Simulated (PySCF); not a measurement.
C5H11OS (doublet)

```xyz
18

C    -0.1593    0.0335   -1.7788
C    -0.0797    0.2202   -0.3147
C    -0.3575    1.6758    0.0680
C    -1.1366   -0.6837    0.3811
O    -0.9001   -2.0284    0.0377
C     1.3150   -0.2176    0.1518
S     1.5694    0.0584    1.9504
H    -0.7699    0.6842   -2.3729
H     0.2590   -0.8434   -2.2308
H    -0.3156    1.8019    1.1476
H    -1.3424    1.9780   -0.2790
H     0.3867    2.3260   -0.3852
H    -2.1375   -0.3689    0.0546
H    -1.0579   -0.5376    1.4673
H    -1.5371   -2.5816    0.4997
H     2.0806    0.3515   -0.3757
H     1.4389   -1.2825   -0.0365
H     2.7353   -0.5794    2.0038
```

Geometry: GFN2-xTB.

The calculation used UKS B3LYP, pcH-1 on C H O S, non-relativistic, mean-field spin-orbit, GIAO (PySCF).

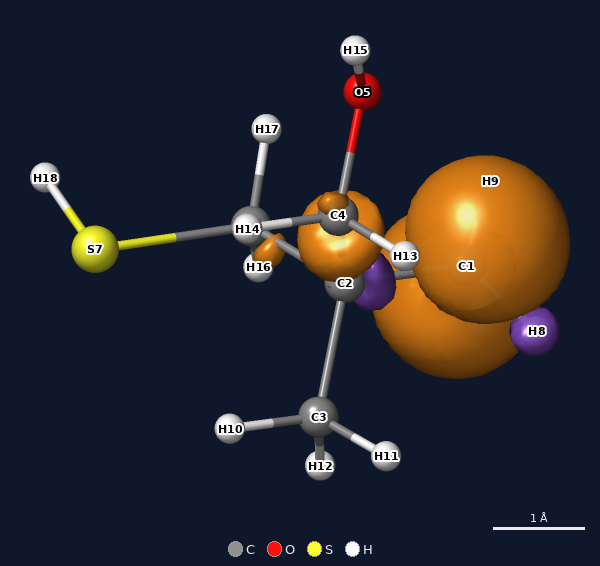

Figure 1. Isosurfaces of the spin density at +0.03 (orange) and −0.03 e/Å³ (purple), seen at a tilt.

> Describe the spin distribution.

The unpaired spin (1 electron) lies mostly on C1 (about 0.7), in electrons by Hirshfeld's partition.

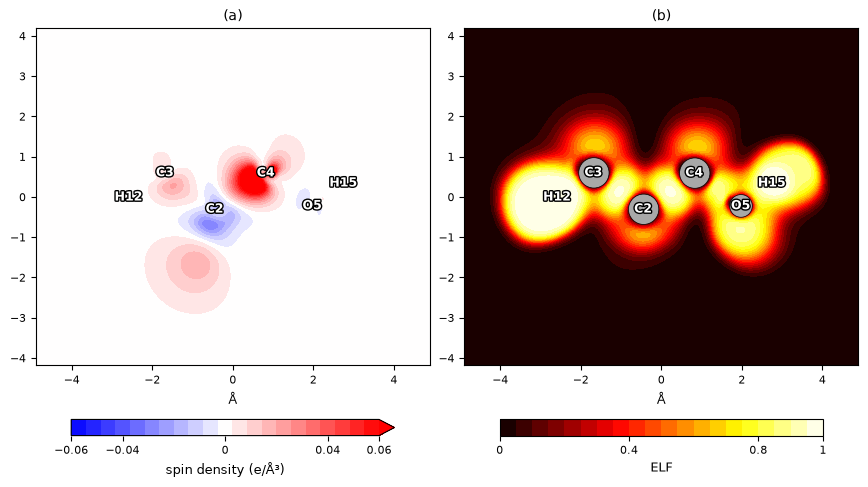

Figure 2. (a) spin density; (b) electron localisation function on the plane of atoms C2, C4 and O5. Grey discs cover the atomic cores in the ELF map.

> What do the fields say about this system?

Atoms in the plane: C, O and H.
C–O (1.41 Å): the ELF peaks at about 0.90 between the atoms: a polar covalent bond.
O–H (0.96 Å): the ELF climbs to about 1 towards the hydrogen, as it does in any bond to H (a covalent bond by its length).
C–C (1.53 Å): the ELF peaks at about 0.95 between the atoms (a shared electron pair).
C–H (1.09 Å): the ELF climbs to about 1 towards the hydrogen; a covalent bond by its length.
The ELF also peaks beside O5, away from the bonds: non-bonding electrons, paired or unpaired.

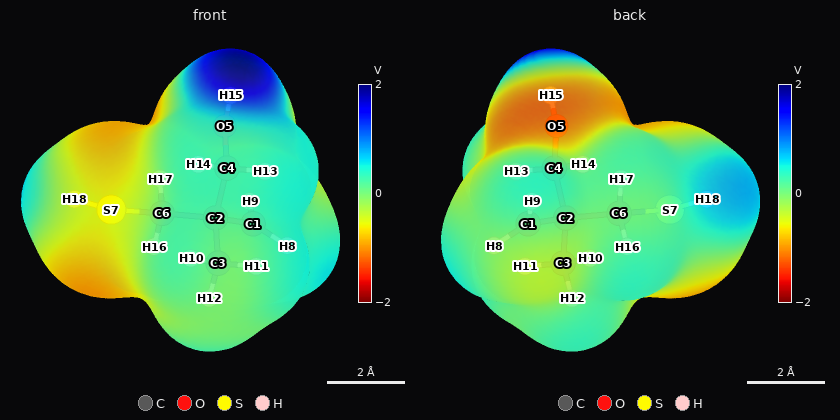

Figure 3. The electrostatic potential painted on the density surface at 0.001 e/bohr³, seen from the front and from behind; the colour scale runs from red (negative) to blue (positive).

> Which sites attract a positive test charge, and which a negative one?

A positive charge is drawn to the negative regions and a negative charge to the positive ones. The most negative region (about −1.2 V, or −28 kcal/mol for a unit charge) lies over O5, the most positive (about +1.9 V, or +44 kcal/mol for a unit charge) over H15. O5 is a likely acceptor of a hydrogen bond.

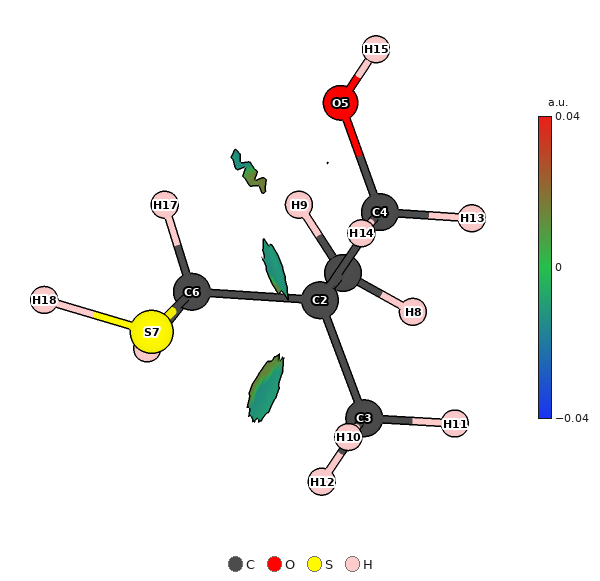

Figure 4. Non-covalent interaction (NCI) plot: the surface where the reduced density gradient is 0.4, for densities under 0.05 a.u., coloured by sign(λ₂)ρ; seen at a tilt.

> Identify the weak interactions.

- Between H14 and C4 on one side and S7 and C6 on the other: a weak contact, attractive (blue-green) on one side and crowded (olive to red) on the other
- Between H17 and C6 on one side and O5 and C4 on the other: a weak contact, attractive (blue-green) on one side and crowded (olive to red) on the other
- Between H10 and C3 on one side and S7 on the other: a weak contact, attractive (blue-green) on one side and crowded (olive to red) on the other

The PySCF run behind this (18 atoms in its input) needed 85 s of wall time on one thread of Intel Xeon at 2.6 GHz, with a peak memory of 0.97 GiB. The host was shared with other jobs.
